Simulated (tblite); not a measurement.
# Run report: C6H8O3, molecular dynamics

- system: C6H8O3
- method: GFN2-xTB Langevin dynamics, gas phase (tblite 0.8.0)

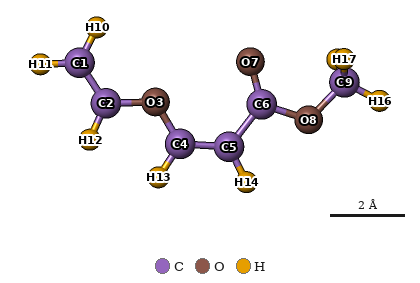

*The starting structure (ball-and-stick view, seen on its broad side; atoms are numbered from 1 in the order of the input).*

**Input**
```
{"job": {"kind": "md", "xc": "GFN2-xTB", "basis": "xTB", "temperature": 600, "steps": 2000, "every": 50}, "charge": 0, "multiplicity": 1}
C      3.569659     1.181809    -0.377849
C      2.876683     0.055768    -0.342570
O      1.535482     0.053144    -0.123795
C      0.889178    -1.108649    -0.097105
C     -0.430649    -1.225907     0.108832
C     -1.338626    -0.099068     0.331483
O     -1.055587     1.072088     0.360824
O     -2.599465    -0.555878     0.509860
C     -3.588337     0.433343     0.737110
H      3.085530     2.130072    -0.232691
H      4.628414     1.171685    -0.551549
H      3.333670    -0.920512    -0.485285
H      1.494087    -2.001471    -0.255386
H     -0.881562    -2.203052     0.116576
H     -3.354679     1.006278     1.637063
H     -4.529060    -0.098153     0.857072
H     -3.641737     1.120533    -0.110036
```

The first line tells a small driver script what to run in tblite; the rest is the geometry in Å.

Launched with:
```bash
OMP_NUM_THREADS=1 python <driver script> task.json out
```

**The program's output**
```
t/fs     T/K      E/eV
    0.0   518.0   -791.11784
   25.0   370.5   -790.27660
   50.0   490.6   -790.11774
   75.0   536.0   -790.12550
  100.0   556.9   -790.29169
  125.0   387.2   -789.67722
  150.0   390.4   -789.77722
  175.0   668.8   -790.50761
  200.0   475.2   -790.07981
  225.0   397.7   -789.73398
  250.0   585.3   -790.15621
  275.0   633.7   -790.17551
  300.0   444.8   -789.69320
  325.0   711.2   -790.16031
  350.0   481.7   -790.09940
  375.0   535.7   -790.09892
  400.0   576.1   -790.15712
  425.0   466.8   -790.05918
  450.0   497.6   -790.19643
  475.0   574.9   -790.11833
  500.0   571.8   -789.66164
  525.0   641.4   -789.73331
  550.0   601.3   -789.78315
  575.0   653.6   -789.87055
  600.0   695.8   -789.62405
  625.0   696.9   -789.51412
  650.0   729.4   -790.05353
  675.0   461.3   -789.23934
  700.0   599.0   -789.57101
  725.0   573.8   -789.75276
  750.0   635.7   -789.62254
  775.0   690.0   -789.74554
  800.0   645.1   -789.82651
  825.0   707.4   -789.75128
  850.0   498.7   -789.52262
  875.0   661.1   -789.58971
  900.0   763.7   -789.38036
  925.0   787.8   -789.95011
  950.0   338.9   -789.48385
  975.0   655.8   -789.84635
 1000.0   510.5   -789.51164
```

**Trajectory as extended XYZ (Å, eV, eV/Å), 6 of the 41 frames kept, from step=0 to step=40**
```
17
Properties=species:S:1:pos:R:3:forces:R:3 step=0 time_fs=0.0 energy=-791.11784 temperature=518.0
C     3.5697    1.1818   -0.3778   -0.0035   0.0032   0.0022
C     2.8767    0.0558   -0.3426   -0.0018   0.0019  -0.0011
O     1.5355    0.0531   -0.1238   -0.0051   0.0002   0.0017
C     0.8892   -1.1086   -0.0971    0.0023  -0.0004  -0.0033
C    -0.4306   -1.2259    0.1088   -0.0013  -0.0028  -0.0002
C    -1.3386   -0.0991    0.3315    0.0047  -0.0043   0.0018
O    -1.0556    1.0721    0.3608   -0.0001   0.0054   0.0001
O    -2.5995   -0.5559    0.5099    0.0018  -0.0043  -0.0016
C    -3.5883    0.4333    0.7371    0.0013  -0.0009   0.0001
H     3.0855    2.1301   -0.2327    0.0002  -0.0007  -0.0007
H     4.6284    1.1717   -0.5515   -0.0030   0.0041   0.0004
H     3.3337   -0.9205   -0.4853    0.0006   0.0014   0.0010
H     1.4941   -2.0015   -0.2554    0.0034  -0.0081  -0.0006
H    -0.8816   -2.2031    0.1166   -0.0051  -0.0083   0.0010
H    -3.3547    1.0063    1.6371    0.0044   0.0062   0.0040
H    -4.5291   -0.0982    0.8571   -0.0009   0.0005  -0.0004
H    -3.6417    1.1205   -0.1100    0.0020   0.0068  -0.0044
17
Properties=species:S:1:pos:R:3:forces:R:3 step=8 time_fs=200.0 energy=-790.07981 temperature=475.2
C     3.5239    0.9515   -0.1821   -1.5616   0.6443  -0.6891
C     2.5393    0.0623   -0.1368   -0.5907   0.6535   1.2050
O     1.1387    0.1722   -0.0637    1.5038  -0.2133   0.1324
C     0.5689   -1.0482   -0.0114    1.6944   0.0640  -2.2676
C    -0.7255   -1.2650    0.0645   -0.3897  -2.0302  -0.0249
C    -1.6571   -0.2393    0.3512    0.0168   0.3364   0.4252
O    -1.3385    0.8495    0.7553   -0.8077   0.4620   0.0515
O    -2.8847   -0.7288    0.1169   -0.9095   0.7172   0.4513
C    -3.8983    0.1478    0.5250   -1.0700   1.2984   0.9789
H     3.4345    1.9997   -0.3747   -0.3891   0.2520  -0.0987
H     4.5015    0.5958   -0.2527    1.1335  -0.5306   0.2731
H     2.8400   -0.8795    0.2442    0.3301  -1.1928  -0.3269
H     1.1899   -1.8302   -0.5139   -0.2267   0.1940   1.0801
H    -1.1382   -2.2764   -0.0249    0.3557   0.4620  -0.0787
H    -4.7580    0.2520   -0.1161    0.2351  -0.1397  -1.2304
H    -3.4723    1.1512    0.7235   -0.0626  -0.3051  -0.2974
H    -4.4326   -0.1075    1.4492    0.7382  -0.6721   0.4162
17
Properties=species:S:1:pos:R:3:forces:R:3 step=16 time_fs=400.0 energy=-790.15712 temperature=576.1
C     2.8803    1.7807    0.2341    1.1887  -1.7126  -2.9809
C     2.4152    0.6075   -0.2149    0.7844  -0.7104   1.1078
O     1.3175    0.1754    0.4639   -1.1056  -0.2214  -0.0331
C     0.7361   -1.0217    0.3138    0.2198  -0.4129  -0.2712
C    -0.5774   -1.2883    0.2033    0.6220   0.4515   0.5917
C    -1.5513   -0.1848    0.3690    0.0362  -0.4394  -0.2205
O    -1.3845    0.9944    0.2392    0.3483   0.3646  -0.1961
O    -2.7166   -0.7149    0.7133   -0.9484  -1.6642  -0.2666
C    -3.8520    0.0912    0.7786    1.4605   3.3116  -1.7579
H     2.4095    2.2983    0.9678   -1.2965   1.2452   1.6111
H     3.6158    2.2662   -0.3711    0.5008   0.1472   0.2221
H     2.9663   -0.1674   -0.8267   -0.8034   1.2240   0.2849
H     1.3869   -1.8823    0.3331    0.5601  -0.2194  -0.3043
H    -0.8737   -2.3448    0.1835   -0.1640   0.8588   0.0252
H    -4.7696   -0.3729    0.6890   -1.3687  -1.6200   0.5167
H    -3.8977    0.8153   -0.1441    0.5180  -0.8480   1.1853
H    -3.7111    0.7422    1.6277   -0.5523   0.2454   0.4857
17
Properties=species:S:1:pos:R:3:forces:R:3 step=24 time_fs=600.0 energy=-789.62405 temperature=695.8
C     2.7312    1.4672    1.2864    3.7371   2.1699   4.0343
C     1.8612    0.8617    0.6075   -2.4283  -1.7325  -4.1699
O     1.1239   -0.1248    1.1310   -1.7030  -1.5516  -0.1812
C     0.5233   -0.9698    0.1964   -0.4878   0.5310  -0.0003
C    -0.7334   -0.8650   -0.2921    3.1460  -0.4428   0.5171
C    -1.5172    0.3087   -0.0208   -1.7510   1.6557   0.2825
O    -1.2506    1.4050   -0.4934   -0.9568  -1.5870   1.0134
O    -2.6429   -0.0211    0.7529    1.7126   0.5625  -1.1149
C    -3.7224    0.8451    0.6385   -2.2113   0.0726  -0.5491
H     2.9716    1.2245    2.4354   -0.6588   0.6929  -2.7536
H     3.2625    2.2545    0.7697    0.2334  -0.0051   0.6116
H     1.7088    1.0204   -0.5421    0.1546  -0.0166   1.9720
H     1.1981   -1.7379   -0.1475    0.0278  -0.3276  -0.0228
H    -0.9429   -1.4932   -1.1272   -0.6320  -0.3894  -0.0635
H    -4.5840    0.2479    0.0996    1.2953   1.0016   0.9934
H    -3.4552    1.6874   -0.0172   -0.1246  -0.0553   0.2618
H    -4.1249    1.2411    1.6153    0.6468  -0.5785  -0.8309
17
Properties=species:S:1:pos:R:3:forces:R:3 step=32 time_fs=800.0 energy=-789.82651 temperature=645.1
C     1.4176    1.6776    1.7497   -0.0806   0.4275  -2.3389
C     1.2893    0.6583    0.8856   -0.0792  -0.4217   0.6652
O     1.0096   -0.6636    1.3468    0.2594   1.6217   0.3580
C     0.0355   -1.3222    0.6882    0.3380   2.1900   0.1804
C    -0.9955   -0.7705    0.0819   -0.9121   0.0011  -1.5321
C    -1.6054    0.5815    0.3251    2.7703  -0.1875  -0.3871
O    -1.2905    1.6423   -0.1398   -0.7314   0.1068  -0.3343
O    -2.4289    0.3308    1.2993   -0.8198  -0.8756   0.0885
C    -3.5707    1.0979    1.4039   -0.9424   0.3106   0.9084
H     1.1526    1.5591    2.7524   -0.1167  -0.4232   1.1890
H     1.6180    2.7524    1.4872   -0.0316  -1.5750  -0.1423
H     1.4156    0.5620   -0.2101    0.0382   0.9230   0.7357
H     0.2346   -2.3084    0.8189    0.2256  -2.8915  -0.2866
H    -1.6549   -1.3016   -0.6243    0.3936  -0.2313   0.7825
H    -4.4318    0.4380    1.4375   -0.1602  -0.2962   0.5038
H    -3.7731    1.7350    0.5825    0.3502   0.8569  -1.0280
H    -3.4439    1.6856    2.2924   -0.5014   0.4644   0.6379
17
Properties=species:S:1:pos:R:3:forces:R:3 step=40 time_fs=1000.0 energy=-789.51164 temperature=510.5
C     0.8957    2.4072    2.0725    0.3852  -1.5298  -0.1561
C     0.0830    1.6740    1.3808    0.5724  -1.0606  -2.2538
O     0.6993    0.5944    0.7310   -0.0441   0.4127   0.1177
C     0.1056   -0.5593    0.4468    0.0641   0.0025  -0.0553
C    -1.1716   -0.8712    0.5190   -2.0501  -0.5452   1.9162
C    -2.0750    0.2932    0.8030    0.7265  -0.6865   1.3474
O    -2.3908    1.0254   -0.0697   -1.0707   0.8456  -2.1841
O    -2.3432    0.6496    2.0910   -0.9860  -0.5576  -0.2584
C    -3.4109    1.6076    2.1964    1.2508   1.7503  -2.8995
H     1.7785    1.9645    2.3607    1.9638  -0.5083   0.4646
H     0.5823    3.2144    2.5542   -1.0799   3.2432   1.6724
H    -0.8199    2.0403    0.9760   -0.5599   0.2345  -0.1373
H     0.7729   -1.2832    0.0681    1.0431  -0.5929  -0.0868
H    -1.5690   -1.9026    0.7105    0.4989   1.2190  -0.8599
H    -4.0679    1.2593    2.8997   -1.3925  -0.5594   1.8040
H    -3.9444    1.7424    1.1867    0.5751  -0.6459   1.1015
H    -3.0556    2.6620    2.3519    0.1034  -1.0216   0.4674
```

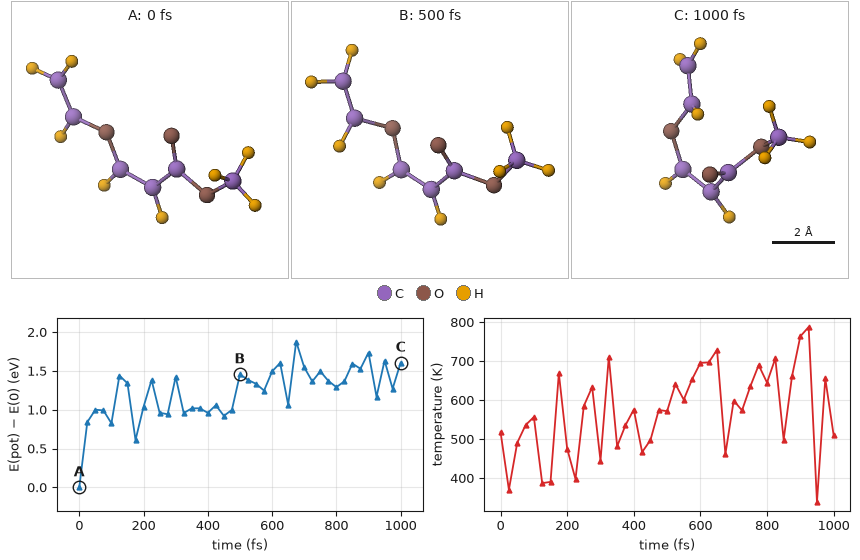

*Frames of the molecular dynamics (ball-and-stick, seen at a tilt) above the curves, on which the letters mark them.*

The trajectory kept here has 41 frames over 1000 fs. The temperature starts at 518 K, ranges from 339 to 788 K and averages 625 K over the second half. The potential energy ends 1.606 eV above its first value. After an unweighted best fit of the last frame on the first, the root-mean-square displacement is 1.75 Å, and H12 has moved furthest (3.43 Å).

**Summary**

```json
{"quantity": "outcome", "value": "finished"}
{"quantity": "mean temperature over the second half", "value": "625 K"}
{"quantity": "trajectory", "value": "41 frames kept, 1000 fs"}
{"quantity": "hardware", "value": "1 CPU thread, shared host"}
{"quantity": "wall time", "value": "45 s"}
{"quantity": "peak memory", "value": "0.18 GiB"}
```

Hardware used: one thread of Intel Xeon at 2.5 GHz. The machine was shared with other jobs.
